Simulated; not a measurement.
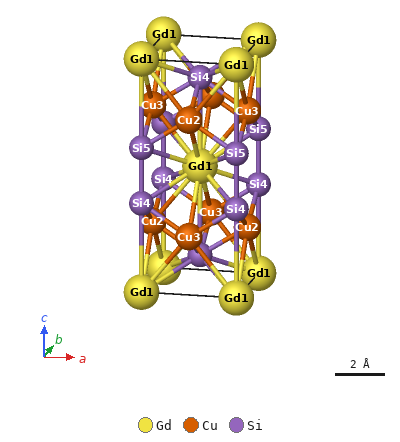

The input geometry (ball-and-stick view of the cell 2 times as large as that of the calculation, set on its symmetry axes, seen slightly off an axis; atoms are numbered from 1 in the order of the input).

# Run report: GdCu2Si2, single-point calculation

The run: single-point calculation of GdCu2Si2 (5 atoms in the cell). Method and program: DFT, b3-lyp, plane waves, PAW.

The structure was built on a prototype by a generator; it need not be a known phase.

## Input file
```yaml
crystal:
  lattice:
    - [-1.9962505894, 1.9962505894, 4.948129944]
    - [1.9962505894, -1.9962505894, 4.948129944]
    - [1.9962505894, 1.9962505894, -4.948129944]
  atoms:
    - { symbol: Gd, position: [0.0, 0.0, 0.0], spin: 7.0 }
    - { symbol: Cu, position: [0.75, 0.25, 0.5] }
    - { symbol: Cu, position: [0.25, 0.75, 0.5] }
    - { symbol: Si, position: [0.3806748411, 0.3806748411, 0.0] }
    - { symbol: Si, position: [0.6193251589, 0.6193251589, 0.0] }
basis:
  ecutwfc: 500
  ecutrho_ratio: 4
kpoints:
  mp_grid: { grid: [10, 10, 10] }
hamiltonian:
  xc: b3-lyp
scf:
  occupations: { method: gaussian, width: 0.05 }
  max_iter: 50
output:
  forces: true
  stress: true
magnetization:
  spin_polarized: true
```

Run as:
```bash
dft run input.yaml --threads 4 --pin off --max-ram 8192MiB --backend cpu --events-out ev --progress --plain --runs-dir out
```

## Log
```
Error: YAML parse error: error: line 18 column 7: hamiltonian.xc: unknown variant `b3-lyp`, expected one of `lda`, `lda-pw`, `pw92`, `pbe`, `pbesol`, `rpbe`, `revpbe`, `blyp`, `pbe0`, `revpbe0`, `b3lyp`, `b3lyp5`, `hse06`, `wpbeh`, `hiss`, `lc_wpbe`, `cam_b3lyp`, `hf`, `r2scan`, `r2scanh`, `r2scan0`, `r2scan50`
  --> <input>:18:7
   |
16 |   mp_grid: { grid: [10, 10, 10] }
17 | hamiltonian:
18 |   xc: b3-lyp
   |       ^ hamiltonian.xc: unknown variant `b3-lyp`, expected one of `lda`, `lda-pw`, `pw92`, `pbe`, `pbesol`, `rpbe`, `revpbe`, `blyp`, `pbe0`, `revpbe0`, `b3lyp`, `b3lyp5`, `hse06`, `wpbeh`, `hiss`, `lc_wpbe`, `cam_b3lyp`, `hf`, `r2scan`, `r2scanh`, `r2scan0`, `r2scan50`
19 | scf:
20 |   occupations: { method: gaussian, width: 0.05 }
   |
```

## What the run reported

| quantity | value |
| --- | --- |
| outcome | refused by the program |
| space group (tolerance 0.01 Å) | I4/mmm (139) |
| hardware | 4 threads of Arm Neoverse V2, 24 GiB of memory available, shared host |

## What went wrong

This input holds a deliberate fault: an unknown functional (`hamiltonian.xc`). The program refused the input: “YAML parse error: error: line 18 column 7: hamiltonian.xc: unknown variant `b3-lyp`, expected one of `lda`, `lda-pw`, `pw92`, `pbe`, `pbesol`, `rpbe`, `revpbe`, `blyp`, `pbe0`, `revpbe0`, `b3lyp`, `b3lyp5`, `hse06`, `wpbeh`, `hiss`, `lc_wpbe`, `cam_b3lyp`, `hf`, `r2scan`, `r2scanh`, `r2scan0`, `r2scan50` …”

The run behind this (5 atoms in its input) lasted 0.02 s of wall time on 4 threads of Arm Neoverse V2. The machine was shared with other jobs. The program was a development build.
